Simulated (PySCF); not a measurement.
## Run report: C₂H₇GaO, energy and gradient calculation

C₂H₇GaO, SMILES CC[O][GaH2], computed with HF/3-21G, RHF (PySCF 2.14.0).

The geometry comes from this level: PBE0-D4/def2-TZVP.

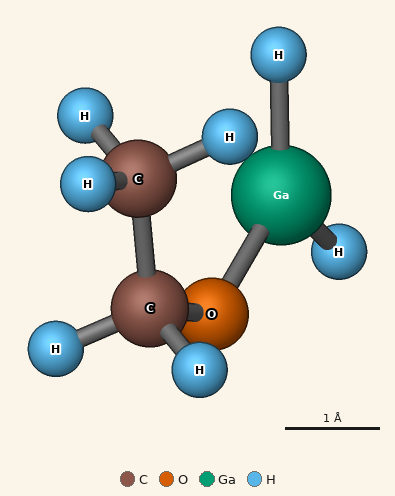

Figure 1. The structure as given in the input (ball-and-stick view, seen at a tilt). Sticks mark near contacts.

## Input (calc.py)
```python
import pyscf.grad
from pyscf import gto

system = gto.M(
    atom='mol.xyz',
    max_memory=1860,
    verbose=4,
    basis='3-21g',
    spin=0,
)

calc0 = system.RHF()
calc0.conv_tol = 1e-10
calc0.kernel()
if not calc0.converged:
    calc0 = calc0.newton().run(calc0.mo_coeff, calc0.mo_occ)

e_tot = calc0.e_tot
print('E(%s) = %.9f' % ('HF', e_tot))
grad = calc0.Gradients().kernel()
calc0.analyze()
```

## File mol.xyz
```
11

C     -0.350000     1.241000     0.150900
C     -0.953100    -0.089400     0.543000
O     -0.214800    -1.221800     0.168500
Ga     1.330300    -1.387400    -0.699400
H     -0.996200     2.056600     0.485600
H      0.634400     1.384000     0.605500
H     -0.236700     1.325400    -0.933600
H     -1.089200    -0.118800     1.632300
H     -1.955000    -0.177300     0.102100
H      2.110300    -0.126600    -1.189100
H      1.720000    -2.885700    -0.865800
```

Hardware: 1 thread of Intel Xeon @ 2.70GHz, 189 GiB of memory available, shared host.

Run as:
```bash
OMP_NUM_THREADS=1 python calc.py
```

## The program's output
```
PySCF version 2.14.0

[INPUT] num. atoms = 11
[INPUT] num. electrons = 58
[INPUT] charge = 0
[INPUT] spin (= nelec alpha-beta = 2S) = 0
[INPUT] symmetry False subgroup None
[INPUT] Mole.unit = angstrom
[INPUT] Symbol           X                Y                Z      unit          X                Y                Z       unit  Magmom
[INPUT]  1 C     -0.350000000000   1.241000000000   0.150900000000 AA   -0.661404143598   2.345150120585   0.285159672197 Bohr   0.0
[INPUT]  2 C     -0.953100000000  -0.089400000000   0.543000000000 AA   -1.801097969323  -0.168941515536   1.026121285639 Bohr   0.0
[INPUT]  3 O     -0.214800000000  -1.221800000000   0.168500000000 AA   -0.405913171557  -2.308867378994   0.318418851989 Bohr   0.0
[INPUT]  4 Ga     1.330300000000  -1.387400000000  -0.699400000000 AA    2.513902663509  -2.621806025222  -1.321674451521 Bohr   0.0
[INPUT]  5 H     -0.996200000000   2.056600000000   0.485600000000 AA   -1.882545165292   3.886410747781   0.917651006089 Bohr   0.0
[INPUT]  6 H      0.634400000000   1.384000000000   0.605500000000 AA    1.198842253424   2.615380956398   1.144229168424 Bohr   0.0
[INPUT]  7 H     -0.236700000000   1.325400000000  -0.933600000000 AA   -0.447298173685   2.504643005499  -1.764248309894 Bohr   0.0
[INPUT]  8 H     -1.089200000000  -0.118800000000   1.632300000000 AA   -2.058289694876  -0.224499463598   3.084599953128 Bohr   0.0
[INPUT]  9 H     -1.955000000000  -0.177300000000   0.102100000000 AA   -3.694414573525  -0.335048441885   0.192941037318 Bohr   0.0
[INPUT] 10 H      2.110300000000  -0.126600000000  -1.189100000000 AA    3.987889040670  -0.239239327370  -2.247073334720 Bohr   0.0
[INPUT] 11 H      1.720000000000  -2.885700000000  -0.865800000000 AA    3.250328934252  -5.453182677657  -1.636124878648 Bohr   0.0

nuclear repulsion = 264.049764845119
number of shells = 39
number of NR pGTOs = 120
number of NR cGTOs = 63
basis = 3-21g
ecp = {}

******** <class 'pyscf.scf.hf.RHF'> ********
method = RHF
initial guess = minao
damping factor = 0
level_shift factor = 0
DIIS = <class 'pyscf.scf.diis.CDIIS'>
diis_start_cycle = 1
diis_space = 8
diis_damp = 0
SCF conv_tol = 1e-10
SCF conv_tol_grad = None
SCF max_cycles = 50
direct_scf = True
direct_scf_tol = 1e-13
Set gradient conv threshold to 1e-05
Initial guess from minao.
init E= -2066.1727270446
  HOMO = -0.352955677364765  LUMO = -0.0195781713751328  gap/eV = 9.07166
cycle= 1 E= -2067.58680462836  delta_E= -1.41  |g|= 0.58  |ddm|= 2.73
  HOMO = -0.310666418488629  LUMO = 0.0714328664014108  gap/eV = 10.39745
cycle= 2 E= -2067.64111359491  delta_E= -0.0543  |g|= 0.387  |ddm|= 0.744
  HOMO = -0.402920669064426  LUMO = 0.0600318778312214  gap/eV = 12.59758
cycle= 3 E= -2067.66783583678  delta_E= -0.0267  |g|= 0.0467  |ddm|= 0.331
  HOMO = -0.399862892200969  LUMO = 0.0602775005471115  gap/eV = 12.52106
cycle= 4 E= -2067.66861950288  delta_E= -0.000784  |g|= 0.00925  |ddm|= 0.0727
  HOMO = -0.401272510027473  LUMO = 0.0605467512184843  gap/eV = 12.56674
cycle= 5 E= -2067.66865207461  delta_E= -3.26e-05  |g|= 0.00234  |ddm|= 0.0142
  HOMO = -0.400919505580022  LUMO = 0.0606875107392995  gap/eV = 12.56097
cycle= 6 E= -2067.6686548275  delta_E= -2.75e-06  |g|= 0.000517  |ddm|= 0.00536
  HOMO = -0.401035291913815  LUMO = 0.0606128953468374  gap/eV = 12.56209
cycle= 7 E= -2067.66865505022  delta_E= -2.23e-07  |g|= 0.000126  |ddm|= 0.00143
  HOMO = -0.401021793238248  LUMO = 0.060615803958441  gap/eV = 12.56180
cycle= 8 E= -2067.66865506273  delta_E= -1.25e-08  |g|= 2.83e-05  |ddm|= 0.000294
  HOMO = -0.401020319713957  LUMO = 0.0606143268837775  gap/eV = 12.56172
cycle= 9 E= -2067.66865506319  delta_E= -4.63e-10  |g|= 9.61e-06  |ddm|= 5.37e-05
  HOMO = -0.401019228583119  LUMO = 0.0606134922135202  gap/eV = 12.56167
cycle= 10 E= -2067.66865506326  delta_E= -6.59e-11  |g|= 2.7e-06  |ddm|= 2.3e-05
  HOMO = -0.401018867011498  LUMO = 0.0606136112222209  gap/eV = 12.56166
```

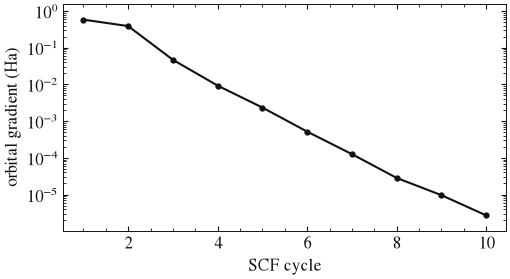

Figure 2. Convergence of the self-consistent field: orbital gradient against the SCF cycle. The residual falls at every step.

```
Extra cycle  E= -2067.66865506327  delta_E= -7.28e-12  |g|= 1.33e-06  |ddm|= 5.23e-06
converged SCF energy = -2067.66865506327
E(HF) = -2067.668655063

******** <class 'pyscf.grad.rhf.Gradients'> for <class 'pyscf.scf.hf.RHF'> ********
unit = Eh/Bohr
--------------- RHF gradients ---------------
         x                y                z
0 C    -0.0059837110    -0.0161794578     0.0039785079
1 C     0.0285182630     0.0048690402    -0.0163331812
2 O    -0.0413028305     0.0046439311     0.0231642193
3 Ga     0.0298612411     0.0055461775    -0.0169829841
4 H    -0.0037137229     0.0045153744     0.0019325933
5 H     0.0055139773     0.0006835427     0.0025460172
6 H     0.0006385457     0.0003642650    -0.0060539433
7 H     0.0001199031    -0.0027004188     0.0079109825
8 H    -0.0066139340    -0.0031530426    -0.0040049071
9 H    -0.0024815986    -0.0006773473     0.0013869958
10 H    -0.0045561331     0.0020879355     0.0024556996
----------------------------------------------
**** SCF Summaries ****
Total Energy =                       -2067.668655063266669
Nuclear Repulsion Energy =             264.049764845119057
One-electron Energy =                -3409.654522574789098
Two-electron Energy =                 1077.936102666403258
Two-electron Coulomb Energy =         1172.546470181884843
DFT Exchange-Correlation Energy =      -94.610367515481585
HOMO-LUMO gap [eV] =                    12.561659564586977
**** MO energy ****
MO #1   energy= -376.44082377427   occ= 2
MO #2   energy= -47.9710330374172  occ= 2
MO #3   energy= -42.23100552423    occ= 2
MO #4   energy= -42.2289923133471  occ= 2
MO #5   energy= -42.2288835918547  occ= 2
MO #6   energy= -20.4114918782077  occ= 2
MO #7   energy= -11.2120878233345  occ= 2
MO #8   energy= -11.160151267684   occ= 2
MO #9   energy= -6.35526264835934  occ= 2
MO #10  energy= -4.43268632843884  occ= 2
MO #11  energy= -4.4280381487889   occ= 2
MO #12  energy= -4.42734371570933  occ= 2
MO #13  energy= -1.30557255618534  occ= 2
MO #14  energy= -1.11286199270659  occ= 2
MO #15  energy= -1.1123430790557   occ= 2
MO #16  energy= -1.11107263140211  occ= 2
MO #17  energy= -1.10853806316755  occ= 2
MO #18  energy= -1.10506021180482  occ= 2
MO #19  energy= -1.0060876406728   occ= 2
MO #20  energy= -0.828916304392755 occ= 2
MO #21  energy= -0.638577342184905 occ= 2
MO #22  energy= -0.621062360199223 occ= 2
MO #23  energy= -0.605896415542688 occ= 2
MO #24  energy= -0.541473804925085 occ= 2
MO #25  energy= -0.52141939649729  occ= 2
MO #26  energy= -0.50062536928779  occ= 2
MO #27  energy= -0.439794238870981 occ= 2
MO #28  energy= -0.403039285042431 occ= 2
MO #29  energy= -0.401018867011498 occ= 2
MO #30  energy= 0.0606136112222209 occ= 0
MO #31  energy= 0.156959135526958  occ= 0
MO #32  energy= 0.176639950019349  occ= 0
MO #33  energy= 0.219690238006864  occ= 0
MO #34  energy= 0.260147563183055  occ= 0
MO #35  energy= 0.317983509757575  occ= 0
MO #36  energy= 0.318480955572407  occ= 0
MO #37  energy= 0.337923300079813  occ= 0
MO #38  energy= 0.34636746084176   occ= 0
MO #39  energy= 0.363503215418489  occ= 0
MO #40  energy= 0.38044954907648   occ= 0
MO #41  energy= 0.391611699084536  occ= 0
MO #42  energy= 0.453731649729272  occ= 0
MO #43  energy= 0.475314101368275  occ= 0
MO #44  energy= 0.540582191382148  occ= 0
MO #45  energy= 0.927057440037066  occ= 0
MO #46  energy= 0.979430778277987  occ= 0
MO #47  energy= 1.0491417223263    occ= 0
MO #48  energy= 1.06287844311231   occ= 0
MO #49  energy= 1.08337416426177   occ= 0
MO #50  energy= 1.15182434251489   occ= 0
MO #51  energy= 1.29677467495543   occ= 0
MO #52  energy= 1.33438173959818   occ= 0
MO #53  energy= 1.34144503409481   occ= 0
MO #54  energy= 1.36034011579048   occ= 0
MO #55  energy= 1.37147820306879   occ= 0
MO #56  energy= 1.42183743840801   occ= 0
MO #57  energy= 1.45015264563181   occ= 0
MO #58  energy= 1.89375727281069   occ= 0
MO #59  energy= 1.97460573906261   occ= 0
MO #60  energy= 2.05716564739136   occ= 0
MO #61  energy= 2.27629931364688   occ= 0
MO #62  energy= 2.34071454923362   occ= 0
MO #63  energy= 3.39303952726782   occ= 0
 ** Mulliken pop on meta-lowdin orthogonal AOs  **
 ** Mulliken pop  **
pop of  0 C 1s            1.99968
pop of  0 C 2s            1.00710
pop of  0 C 3s            0.00064
pop of  0 C 2px           1.10124
pop of  0 C 2py           1.06251
pop of  0 C 2pz           1.10346
pop of  0 C 3px           0.00187
pop of  0 C 3py           0.00245
pop of  0 C 3pz           0.00148
pop of  1 C 1s            1.99971
pop of  1 C 2s            0.97399
pop of  1 C 3s            0.00095
pop of  1 C 2px           0.99666
pop of  1 C 2py           0.84811
pop of  1 C 2pz           1.07742
pop of  1 C 3px           0.00323
pop of  1 C 3py           0.00897
pop of  1 C 3pz           0.00353
pop of  2 O 1s            1.99982
pop of  2 O 2s            1.61692
pop of  2 O 3s            0.00269
pop of  2 O 2px           1.61600
pop of  2 O 2py           1.59288
pop of  2 O 2pz           1.76531
pop of  2 O 3px           0.00428
pop of  2 O 3py           0.00269
pop of  2 O 3pz           0.00415
pop of  3 Ga 1s           1.99999
pop of  3 Ga 2s           1.99995
pop of  3 Ga 3s           1.99749
pop of  3 Ga 4s           0.95469
pop of  3 Ga 5s           0.00540
pop of  3 Ga 2px          1.99999
pop of  3 Ga 2py          1.99998
pop of  3 Ga 2pz          1.99999
pop of  3 Ga 3px          1.99989
pop of  3 Ga 3py          1.99990
pop of  3 Ga 3pz          1.99988
pop of  3 Ga 4px          0.38805
pop of  3 Ga 4py          0.80024
pop of  3 Ga 4pz          0.22810
pop of  3 Ga 5px          0.00947
pop of  3 Ga 5py          0.00815
pop of  3 Ga 5pz          0.00326
pop of  3 Ga 3dxy         1.99524
pop of  3 Ga 3dyz         1.99833
pop of  3 Ga 3dz^2        1.99556
pop of  3 Ga 3dxz         1.99099
pop of  3 Ga 3dx2-y2      1.98936
pop of  4 H 1s            0.89730
pop of  4 H 2s            0.00890
pop of  5 H 1s            0.90370
pop of  5 H 2s            0.00825
pop of  6 H 1s            0.90369
pop of  6 H 2s            0.00825
pop of  7 H 1s            0.91280
pop of  7 H 2s            0.00977
pop of  8 H 1s            0.91278
pop of  8 H 2s            0.00977
pop of  9 H 1s            1.13705
pop of  9 H 2s            0.00205
pop of  10 H 1s           1.12305
pop of  10 H 2s           0.00101
 ** Mulliken atomic charges  **
charge of    0C =     -0.28043
charge of    1C =      0.08743
charge of    2O =     -0.60474
charge of    3Ga =      0.63610
charge of    4H =      0.09381
charge of    5H =      0.08805
charge of    6H =      0.08806
charge of    7H =      0.07743
charge of    8H =      0.07745
charge of    9H =     -0.13910
charge of   10H =     -0.12406
Dipole moment(X, Y, Z, Debye):  0.50999,  1.53986, -0.34174
```

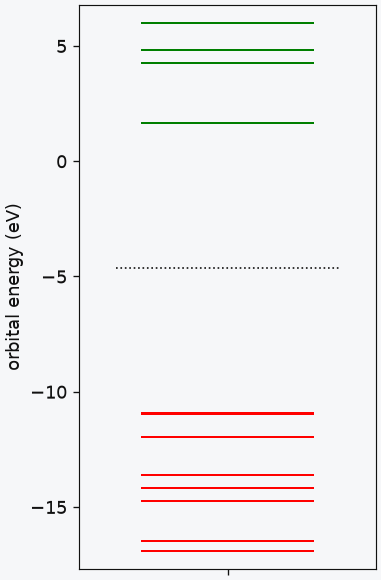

Figure 3. Orbital energies near the frontier; the dotted line parts filled from empty levels, and levels within 0.02 eV of each other stand side by side. Highest filled −10.91 eV, lowest empty 1.65 eV, 12.56 eV apart.

## Summary

| quantity | value |
| --- | --- |
| outcome | converged |
| total energy | −2067.668655 hartree |
| basis functions | 63 |
| largest force | 2.447 eV/Å |
| HOMO | −10.91 eV |
| LUMO | 1.65 eV |
| dipole moment | 1.66 D |
| wall time | 3.6 s |
| peak memory | 0.14 GiB |
